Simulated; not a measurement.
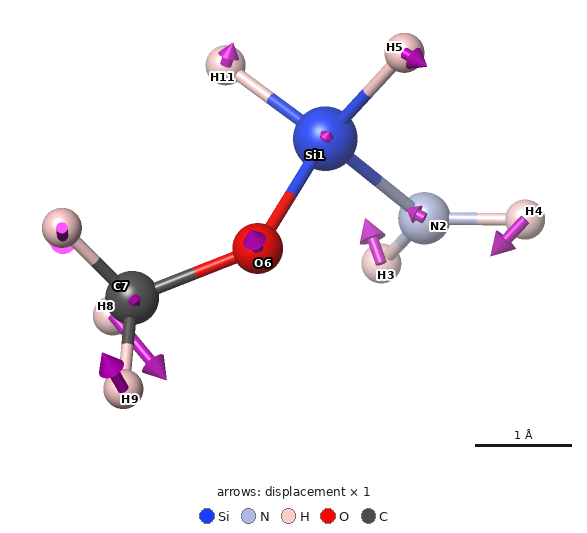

A relaxation of CH₇NOSi. The starting structure is drawn; purple arrows show the displacements, at their true length. The two geometries are superimposed by the best rigid fit.

The picture is a ball-and-stick view, seen at a tilt.

The run prepares the start of a later molecular dynamics calculation, from a guessed geometry.

Theory: RKS revPBE-D4/6-31G.

The input:
```yaml
crystal:
  periodic: [false, false, false]
  atoms:
    - { symbol: Si, position_ang: [0.0, 0.0, 0.0] }
    - { symbol: "N", position_ang: [0.0, 0.0, 1.82] }
    - { symbol: H, position_ang: [-0.877, -0.2713, 2.35] }
    - { symbol: H, position_ang: [0.877, 0.2713, 2.35] }
    - { symbol: H, position_ang: [1.3768, 0.0, -0.4862] }
    - { symbol: O, position_ang: [-0.7913, 1.3709, -0.5594] }
    - { symbol: C, position_ang: [-2.1512, 1.4177, -0.9653] }
    - { symbol: H, position_ang: [-2.7687, 0.8215, -0.2614] }
    - { symbol: H, position_ang: [-2.5023, 2.4707, -0.9639] }
    - { symbol: H, position_ang: [-2.2473, 0.9975, -1.9882] }
    - { symbol: H, position_ang: [-0.6877, -1.1914, -0.4862] }
basis:
  gaussian: { orbitals: "6-31G" }
hamiltonian:
  xc: revpbe
  dispersion: d4
relax:
  f_tol: 0.02
  max_steps: 40
```

Run as
```bash
dft run input.yaml --threads 1 --pin off --max-ram 2048MiB --backend cpu --events-out ev --progress --plain --runs-dir out
```

### Atoms of which element are displaced furthest, and by how much?

Hydrogen: up to 0.94 Å, against 0.31 Å for oxygen.

### What happened in the run?

H8 moves most after the best rigid fit: 0.94 Å. By element the largest moves are H 0.94 Å, O 0.31 Å, N 0.22 Å, C 0.12 Å, Si 0.11 Å. Some distances before and after: Si1–O6 1.679 → 1.762 Å, Si1–H11 1.459 → 1.521 Å, Si1–N2 1.820 → 1.768 Å, Si1–H5 1.460 → 1.505 Å. Bond angles that change, for instance: H5–Si1–O6 109.5° → 101.5°, N2–Si1–O6 109.5° → 116.9°, H3–N2–H4 120.0° → 114.0°. Among other motions, groups turn about Si1–O6 by about 30°, O6–C7 by about 25°, Si1–N2 by about 20°. The energy falls by 10.5 kcal/mol in 11 accepted moves (13 points after the start). Largest force component: 2.5 eV/Å at the start, 0.012 eV/Å at the end. The line search rejected the trial steps at points 4, 9 of the run, counted from 0. The run took 15 s on 1 thread of AMD EPYC 9R45 96-Core Processor (Zen 5) (shared host), peak memory 0.17 GiB.

Limits of the set-up: the basis has no polarisation functions, which atoms past neon need.
